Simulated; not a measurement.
# SrI3: a trial structure relaxed

Aim: relax SrI3 from this start, TiAl3 (D0_22) type (I4/mmm, No. 139), and see where it ends.

Method: DFT PBE, scalar-relativistic, plane waves, PAW.

## (1) The system as given

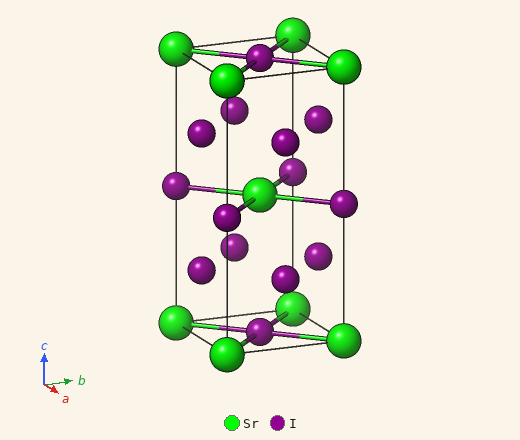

Start, viewed slightly off an axis; strontium green, iodine purple. Atoms on the faces are drawn again on the opposite ones. The cell drawn here is the conventional one.

As a file:

```
Sr I
1.0
    -2.62040    2.62040    5.85336
     2.62040   -2.62040    5.85336
     2.62040    2.62040   -5.85336
Sr I
1 3
Direct
  0.00000 0.00000 0.00000
  0.50000 0.50000 0.00000
  0.25000 0.75000 0.50000
  0.75000 0.25000 0.50000
```

## (2) A first look at the start

Contents of input.yaml:

```yaml
crystal:
  lattice:
    - [-2.6203986381, 2.6203986381, 5.8533579968]
    - [2.6203986381, -2.6203986381, 5.8533579968]
    - [2.6203986381, 2.6203986381, -5.8533579968]
  atoms:
    - { symbol: Sr, position: [0.0, 0.0, 0.0] }
    - { symbol: I, position: [0.5, 0.5, 0.0] }
    - { symbol: I, position: [0.25, 0.75, 0.5] }
    - { symbol: I, position: [0.75, 0.25, 0.5] }
basis:
  ecutwfc: 420
kpoints:
  mp_grid: { grid: [6, 6, 6] }
hamiltonian:
  xc: pbe
scf:
  occupations: { method: gaussian, width: 0.1 }
  lower_state_search: "off"
output:
  forces: true
  stress: true
  eigenvalues: true
```

Started as:

```console
dft run input.yaml --threads 1 --pin off --max-ram 2560MiB --backend cpu --events-out ev --progress --plain --runs-dir out
```

What it wrote, cut to the lines that bear on the results:

```text
Warning: RAYON_NUM_THREADS=1 ignored (pool sized by the plan → 1); use --threads N
[...]
Pseudopotentials: kind: paw
Pseudopotential: Sr, paw, valence charge 10, recommended cutoff 420 eV (normal), Sr.paw
Pseudopotential: I, paw, valence charge 17, recommended cutoff 420 eV (normal), I.paw
Functional definition: PBE
[...]
Crystal: 4 atoms, lattice volume = 160.768 Å³
Basis set: ecut = 420 eV, 3131 PW (Γ), exchange–correlation on 96×96×96 points (8 copies of the dense FFT grid, shifted against one another)
Bands: 37, of which v1, the nominal top of the filled ones, is band 31 counted from 1 (30 counted from 0)
Symmetry: 16 space group operations
Space group: I4/mmm (ITA 139), of the structure as read, at distance tolerance 5.4e-5 Å
[...]
SCF converged after 10 iterations
Free energy (F): -26086.680336 eV
[...]
E sigma→0 (E₀):  -26086.665314 eV
Entropy (-TS):   -0.030044 eV (-7.511 meV/atom)
Fermi energy:    6.014313 eV
[...]
--- Forces (eV/Å), atoms counted from 1 ---
  atom   1  Sr     0.00000000     0.00000000     0.00000000
  atom   2  I      0.00000000     0.00000000    -0.00000000
  atom   3  I      0.00000000     0.00000000     0.00000000
  atom   4  I     -0.00000000     0.00000000     0.00000000
[...]
--- Stress (GPa, compression-positive) ---
       -1.967681       0.000000      -0.000000
        0.000000      -1.967681       0.000000
        0.000000      -0.000000      -0.046416
  P = ⅓ Tr σ = -1.3273 GPa (-13.273 kbar)
--- Band table (eV; the first three rows and the last of 30) ---
[...]
```

Run time: 5.8 s. Hardware: 1 thread of Intel Xeon 6975P-C (Granite Rapids), shared host; peak memory 0.51 GiB.

The probe gives pressure -1.3 GPa, largest force 0.00 eV/Å, gap on this mesh none (metal). The gap decides the next run's mesh: 12×12×12 points.

(Continued in part 2 of 3.)
